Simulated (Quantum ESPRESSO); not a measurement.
# NaBeBr3 (invented, perovskite type): band edges, effective masses and transport

Aim: where do the bands of NaBeBr3 (invented, perovskite type) have their extrema, how heavy are electrons and holes, and what Seebeck coefficient follows?

Main program and level: Quantum ESPRESSO 7.5; DFT PBE, scalar-relativistic, plane waves, GBRV ultrasoft pseudopotentials.

### 1. Set-up

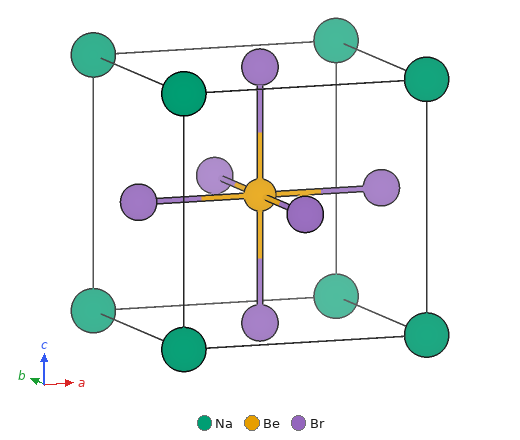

The starting structure, seen slightly off an axis (sodium teal, beryllium orange, bromine purple). Some periodic images of atoms are drawn too.

### 2. A first look on a coarse mesh

A coarse mesh with broad smearing shows cheaply whether there is a gap and how far the cell is from rest. The later settings follow from it.

Contents of probe.in:

```
&control
   calculation = 'scf'
   prefix = 'x'
   outdir = './tmp'
   pseudo_dir = './pseudo'
   tprnfor = .true.
   tstress = .true.
   verbosity = 'high'
/
&system
   ibrav = 0
   nat = 5
   ntyp = 3
   ecutwfc = 45.0
   ecutrho = 270.0
   occupations = 'smearing'
   smearing = 'gaussian'
   degauss = 0.01
/
&electrons
   conv_thr = 1.0d-07
   mixing_beta = 0.7
   electron_maxstep = 100
/
ATOMIC_SPECIES
 Na     22.9898  Na.upf
 Be      9.0122  Be.upf
 Br     79.9040  Br.upf
CELL_PARAMETERS angstrom
     4.820000000    0.000000000    0.000000000
     0.000000000    4.820000000    0.000000000
     0.000000000    0.000000000    4.820000000
ATOMIC_POSITIONS crystal
 Na     0.000000000   0.000000000   0.000000000
 Be     0.500000000   0.500000000   0.500000000
 Br     0.500000000   0.500000000   0.000000000
 Br     0.500000000   0.000000000   0.500000000
 Br     0.000000000   0.500000000   0.500000000
K_POINTS automatic
 4 4 4 0 0 0
```

Launch:

```
$ OMP_NUM_THREADS=1 mpirun -n 4 pw.x -nk 4 -in probe.in > probe.out
```

What it wrote:

```text
Program PWSCF v.7.5

     This program is part of the open-source Quantum ESPRESSO suite
     for quantum simulation of materials; please cite
         "P. Giannozzi et al., J. Phys.:Condens. Matter 21 395502 (2009);
         "P. Giannozzi et al., J. Phys.:Condens. Matter 29 465901 (2017);
         "P. Giannozzi et al., J. Chem. Phys. 152 154105 (2020);
     in publications or presentations arising from this work. More details at

     Message from routine setup:
     using ibrav=0 with symmetry is DISCOURAGED, use correct ibrav instead

     G-vector sticks info
     --------------------
     sticks:   dense  smooth     PW     G-vecs:    dense   smooth      PW
     Sum        1781    1201    349                56619    31031    4945

     Using Slab Decomposition

     bravais-lattice index     =            0
     lattice parameter (alat)  =       9.1085  a.u.
     unit-cell volume          =     755.6796 (a.u.)^3
     number of atoms/cell      =            5
     number of atomic types    =            3
     number of electrons       =        34.00
     number of Kohn-Sham states=           21
     kinetic-energy cutoff     =      45.0000  Ry
     charge density cutoff     =     270.0000  Ry
     scf convergence threshold =      1.0E-07
     mixing beta               =       0.7000
     number of iterations used =            8  plain     mixing
     Exchange-correlation=  SLA  PW   PBX  PBC
                           (   1   4   3   4   0   0   0)

     celldm(1)=   9.108480  celldm(2)=   0.000000  celldm(3)=   0.000000
     celldm(4)=   0.000000  celldm(5)=   0.000000  celldm(6)=   0.000000

     crystal axes: (cart. coord. in units of alat)
               a(1) = (   1.000000   0.000000   0.000000 )
               a(2) = (   0.000000   1.000000   0.000000 )
               a(3) = (   0.000000   0.000000   1.000000 )

     reciprocal axes: (cart. coord. in units 2 pi/alat)
               b(1) = (  1.000000  0.000000  0.000000 )
               b(2) = (  0.000000  1.000000  0.000000 )
               b(3) = (  0.000000  0.000000  1.000000 )

     PseudoPot. # 1 for Na read from file:
     ./pseudo/Na.upf
     Pseudo is Ultrasoft, Zval =  9.0
     Using radial grid of  819 points,  5 beta functions with:
                l(1) =   0
                l(2) =   0
                l(3) =   1
                l(4) =   1
                l(5) =   2
     Q(r) pseudized with  8 coefficients,  rinner =    1.250   1.250   1.250
                                                       1.250   1.250

     PseudoPot. # 2 for Be read from file:
     ./pseudo/Be.upf
     Pseudo is Ultrasoft, Zval =  4.0
     Using radial grid of  769 points,  6 beta functions with:
                l(1) =   0
                l(2) =   0
                l(3) =   0
                l(4) =   1
                l(5) =   1
                l(6) =   2
     Q(r) pseudized with 10 coefficients,  rinner =    1.000   1.000   1.000
                                                       1.000   1.000

     PseudoPot. # 3 for Br read from file:
     ./pseudo/Br.upf
     Pseudo is Ultrasoft + core correction, Zval =  7.0
     Using radial grid of  879 points,  6 beta functions with:
                l(1) =   0
                l(2) =   0
                l(3) =   1
                l(4) =   1
                l(5) =   2
                l(6) =   2
     Q(r) pseudized with  8 coefficients,  rinner =    1.100   1.100   1.100
                                                       1.100   1.100

     atomic species   valence    mass     pseudopotential
     Na                9.00    22.98980     Na( 1.00)
     Be                4.00     9.01220     Be( 1.00)
     Br                7.00    79.90400     Br( 1.00)

     48 Sym. Ops., with inversion, found

                                    s                        frac. trans.

      isym =  1     identity

 cryst.   s( 1) = (     1          0          0      )
                  (     0          1          0      )
                  (     0          0          1      )

 cart.    s( 1) = (  1.0000000  0.0000000  0.0000000 )
                  (  0.0000000  1.0000000  0.0000000 )
                  (  0.0000000  0.0000000  1.0000000 )

      isym =  2     180 deg rotation - cart. axis [0,0,1]

 cryst.   s( 2) = (    -1          0          0      )
                  (     0         -1          0      )
                  (     0          0          1      )

 cart.    s( 2) = ( -1.0000000  0.0000000  0.0000000 )
                  (  0.0000000 -1.0000000  0.0000000 )
                  (  0.0000000  0.0000000  1.0000000 )

      isym =  3     180 deg rotation - cart. axis [0,1,0]

 cryst.   s( 3) = (    -1          0          0      )
                  (     0          1          0      )
                  (     0          0         -1      )

 cart.    s( 3) = ( -1.0000000  0.0000000  0.0000000 )
                  (  0.0000000  1.0000000  0.0000000 )
                  (  0.0000000  0.0000000 -1.0000000 )

      isym =  4     180 deg rotation - cart. axis [1,0,0]

 cryst.   s( 4) = (     1          0          0      )
                  (     0         -1          0      )
                  (     0          0         -1      )

 cart.    s( 4) = (  1.0000000  0.0000000  0.0000000 )
                  (  0.0000000 -1.0000000  0.0000000 )
                  (  0.0000000  0.0000000 -1.0000000 )

      isym =  5     180 deg rotation - cart. axis [1,1,0]

 cryst.   s( 5) = (     0          1          0      )
[...]
cart.    s( 5) = (  0.0000000  1.0000000  0.0000000 )
[...]
isym =  6     180 deg rotation - cart. axis [1,-1,0]

 cryst.   s( 6) = (     0         -1          0      )
[...]
cart.    s( 6) = (  0.0000000 -1.0000000  0.0000000 )
[...]
isym =  7      90 deg rotation - cart. axis [0,0,-1]

 cryst.   s( 7) = (     0         -1          0      )
[...]
cart.    s( 7) = (  0.0000000  1.0000000  0.0000000 )
[...]
isym =  8      90 deg rotation - cart. axis [0,0,1]

 cryst.   s( 8) = (     0          1          0      )
[...]
cart.    s( 8) = (  0.0000000 -1.0000000  0.0000000 )
[...]
isym =  9     180 deg rotation - cart. axis [1,0,1]

 cryst.   s( 9) = (     0          0          1      )
[...]
cart.    s( 9) = (  0.0000000  0.0000000  1.0000000 )
[...]
isym = 10     180 deg rotation - cart. axis [-1,0,1]

 cryst.   s(10) = (     0          0         -1      )
[...]
1.0000   0.0000   0.0000   0.0000   0.0000

          k = 0.0000 0.2500 0.2500 (  3824 PWs)   bands (ev):

   -97.4920 -47.3439 -19.2504 -19.2503 -19.2496 -10.7197  -9.7572  -9.5784
    -0.9883  -0.3679   0.5729   1.2987   2.4003   2.5031   2.7945   2.8931
     3.5157   6.6717   9.2825  11.0994  11.4758

     occupation numbers
     1.0000   1.0000   1.0000   1.0000   1.0000   1.0000   1.0000   1.0000
     1.0000   1.0000   1.0000   1.0000   1.0000   1.0000   1.0000   1.0000
     1.0000   0.0000   0.0000   0.0000   0.0000

          k = 0.0000 0.2500-0.5000 (  3846 PWs)   bands (ev):

[...]
3.5121   8.4614   8.6739  10.4227  10.9169

     occupation numbers
[...]
1.0000   0.0000   0.0000   0.0000   0.0000

          k = 0.0000-0.5000-0.5000 (  3900 PWs)   bands (ev):

[...]
4.1432   8.6645   8.6645   9.9437  10.6843

     occupation numbers
[...]
1.0000   0.0000   0.0000   0.0000   0.0000

          k = 0.2500 0.2500 0.2500 (  3836 PWs)   bands (ev):

[...]
3.5535   6.9576   9.3250  10.3252  11.1886

     occupation numbers
[...]
1.0000   0.0000   0.0000   0.0000   0.0000

          k = 0.2500 0.2500-0.5000 (  3848 PWs)   bands (ev):

[...]
3.6594   8.4157   8.5691   9.2010  11.0611

     occupation numbers
[...]
1.0000   0.0000   0.0000   0.0000   0.0000

          k = 0.2500-0.5000-0.5000 (  3848 PWs)   bands (ev):

   -97.4920 -47.3439 -19.2507 -19.2507 -19.2500 -10.0292 -10.0141 -10.0141
    -2.3013   0.3530   0.8828   0.8828   1.6800   3.0871   3.4557   3.4557
     4.1563   8.3742   8.4569   8.4569   9.5960

     occupation numbers
     1.0000   1.0000   1.0000   1.0000   1.0000   1.0000   1.0000   1.0000
     1.0000   1.0000   1.0000   1.0000   1.0000   1.0000   1.0000   1.0000
     1.0000   0.0000   0.0000   0.0000   0.0000

          k =-0.5000-0.5000-0.5000 (  3840 PWs)   bands (ev):

   -97.4920 -47.3439 -19.2506 -19.2506 -19.2506  -9.9991  -9.9991  -9.9991
    -2.8131   0.4331   0.4331   0.4331   3.1033   3.1033   4.1696   4.1696
     4.1696   7.6400   8.0862   8.0862   8.0862

     occupation numbers
     1.0000   1.0000   1.0000   1.0000   1.0000   1.0000   1.0000   1.0000
     1.0000   1.0000   1.0000   1.0000   1.0000   1.0000   1.0000   1.0000
     1.0000   0.0000   0.0000   0.0000   0.0000

     the Fermi energy is     4.6978 ev

!    total energy              =    -264.44366922 Ry
     estimated scf accuracy    <          4.0E-09 Ry
     smearing contrib. (-TS)   =      -0.00000000 Ry
     internal energy E=F+TS    =    -264.44366922 Ry

     The total energy is F=E-TS. E is the sum of the following terms:
     one-electron contribution =     -95.41053189 Ry
     hartree contribution      =      56.03307545 Ry
     xc contribution           =     -97.97463643 Ry
     ewald contribution        =    -127.09157635 Ry

     convergence has been achieved in   7 iterations

     Forces acting on atoms (cartesian axes, Ry/au):

     atom    1 type  1   force =     0.00000000    0.00000000    0.00000000
     atom    2 type  2   force =     0.00000000    0.00000000    0.00000000
     atom    3 type  3   force =     0.00000000    0.00000000    0.00000000
     atom    4 type  3   force =     0.00000000    0.00000000    0.00000000
     atom    5 type  3   force =     0.00000000    0.00000000    0.00000000
     The non-local contrib.  to forces
     atom    1 type  1   force =     0.00000000    0.00000000    0.00000000
     atom    2 type  2   force =     0.00000000    0.00000000    0.00000000
     atom    3 type  3   force =     0.00000000    0.00000000    0.00000000
     atom    4 type  3   force =     0.00000000    0.00000000    0.00000000
     atom    5 type  3   force =     0.00000000    0.00000000    0.00000000
     The ionic contribution  to forces
     atom    1 type  1   force =    -0.00000000   -0.00000000   -0.00000000
     atom    2 type  2   force =     0.00000000    0.00000000    0.00000000
     atom    3 type  3   force =     0.00000000    0.00000000   -0.00000000
     atom    4 type  3   force =     0.00000000   -0.00000000    0.00000000
     atom    5 type  3   force =    -0.00000000    0.00000000    0.00000000
     The local contribution  to forces
     atom    1 type  1   force =     0.00000000   -0.00000000    0.00000000
[...]
The core correction contribution to forces
[...]
The Hubbard contrib.    to forces
[...]
atom    3 type  3   force =     0.00000000    0.00000000    0.00000000
     atom    4 type  3   force =     0.00000000    0.00000000    0.00000000
     atom    5 type  3   force =     0.00000000    0.00000000    0.00000000
     The SCF correction term to forces
     atom    1 type  1   force =    -0.00000000   -0.00000000    0.00000000
     atom    2 type  2   force =     0.00000000   -0.00000000    0.00000000
     atom    3 type  3   force =     0.00000000    0.00000000    0.00000000
     atom    4 type  3   force =     0.00000000    0.00000000   -0.00000000
     atom    5 type  3   force =     0.00000000   -0.00000000   -0.00000000

     Total force =     0.000000     Total SCF correction =     0.000000

     Computing stress (Cartesian axis) and pressure

          total   stress  (Ry/bohr**3)                   (kbar)     P=       34.81
   0.00023660   0.00000000   0.00000000           34.81        0.00        0.00
   0.00000000   0.00023660   0.00000000            0.00       34.81        0.00
   0.00000000   0.00000000   0.00023660            0.00        0.00       34.81

     kinetic stress (kbar)   6121.95      0.00      0.00
                                0.00   6121.95      0.00
                                0.00      0.00   6121.95

     local   stress (kbar)  11251.56      0.00      0.00
                                0.00  11251.56      0.00
                                0.00      0.00  11251.56

     nonloc. stress (kbar) -10023.85      0.00      0.00
                                0.00 -10023.85      0.00
                                0.00      0.00 -10023.85

     hartree stress (kbar)   3635.91     -0.00     -0.00
                               -0.00   3635.91     -0.00
                               -0.00     -0.00   3635.91

     exc-cor stress (kbar)   9299.88     -0.00     -0.00
                               -0.00   9299.88      0.00
                               -0.00      0.00   9299.88

     corecor stress (kbar) -12003.84      0.00     -0.00
                                0.00 -12003.84      0.00
                               -0.00      0.00 -12003.84

     ewald   stress (kbar)  -8246.80     -0.00      0.00
                               -0.00  -8246.80      0.00
                                0.00      0.00  -8246.80

     hubbard stress (kbar)      0.00      0.00      0.00
                                0.00      0.00      0.00
                                0.00      0.00      0.00

     DFT-D   stress (kbar)      0.00      0.00      0.00
[...]
XDM     stress (kbar)      0.00      0.00      0.00
[...]
dft-nl  stress (kbar)      0.00      0.00      0.00
                                0.00      0.00      0.00
                                0.00      0.00      0.00

     TS-vdW  stress (kbar)      0.00      0.00      0.00
                                0.00      0.00      0.00
                                0.00      0.00      0.00

     MDB     stress (kbar)      0.00      0.00      0.00
                                0.00      0.00      0.00
                                0.00      0.00      0.00

     3D-RISM stress (kbar)      0.00      0.00      0.00
                                0.00      0.00      0.00
                                0.00      0.00      0.00

     Writing all to output data dir ./tmp/x.save/ :
     XML data file, charge density, pseudopotentials, collected wavefunctions

   JOB DONE.
```

Run time: 6 s. Hardware: 4 MPI ranks of Intel Xeon 6975P-C (Granite Rapids), shared host; peak memory 0.15 GiB.

A gap read on the k-mesh alone can miss the band edges.

Numbers from this step:

```yaml
free_energy: -3597.9394 eV
energy_per_atom: -719.5879 eV
volume_per_atom: 22.40 Å³
pressure: 3.481 GPa
gap_on_the_ground_state_mesh: 1.024 eV
```

The cell starts compressed (3.5 GPa), and the mesh shows a gap of 1.02 eV.

[end of part 1 of 6]

[Launcher and loader lines and one remark on files are left out of these logs.]

[Logs are printed without paths, hosts, clocks, repeated set-up lines and the standing remarks that a program may print on its own settings, such as how far it seeks lower states.]

[Hosts, paths, dates, database ids (printed as entryN), source tags and the programs' standing remarks are cut or masked in the printed files.]
